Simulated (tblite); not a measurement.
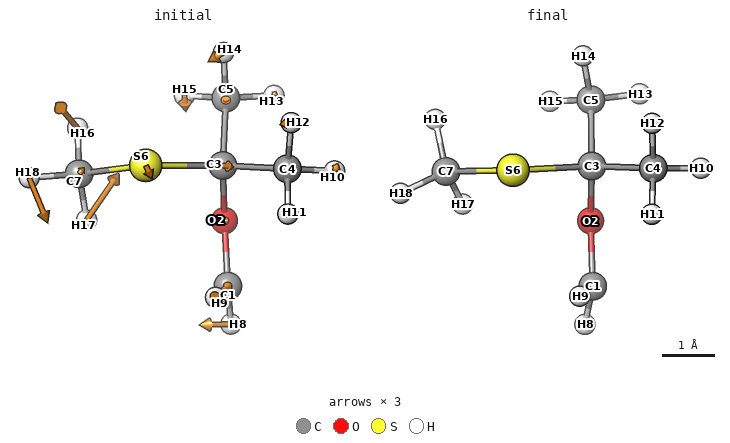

The structure of C5H11OS (multiplicity 2) before (left) and after (right) a relaxation, at one scale. The orange arrows give the displacements, magnified 3 times.

The picture is a ball-and-stick view, seen at a tilt.

Theory: GFN2-xTB geometry optimisation, gas phase in tblite 0.8.0. 

**What changed between the two?**

After 91 geometry steps the energy has fallen by 4.18 kcal/mol. The largest move after the best rigid fit is that of H17, 0.44 Å. By element the largest moves are H 0.44 Å, S 0.11 Å, C 0.09 Å, O 0.04 Å. Near-neighbour distances that change, for instance: O2–C3 1.459 → 1.394 Å, C3–S6 1.832 → 1.881 Å, C4–H12 1.111 → 1.086 Å, C3–C4 1.542 → 1.525 Å. Bond angles that change, for instance: O2–C3–S6 114.3° → 109.4°, C4–C3–C5 107.8° → 111.4°, C4–C3–S6 109.2° → 105.8°. The run took 0.5 s on 1 thread of Arm Neoverse V2, with other jobs on the host.
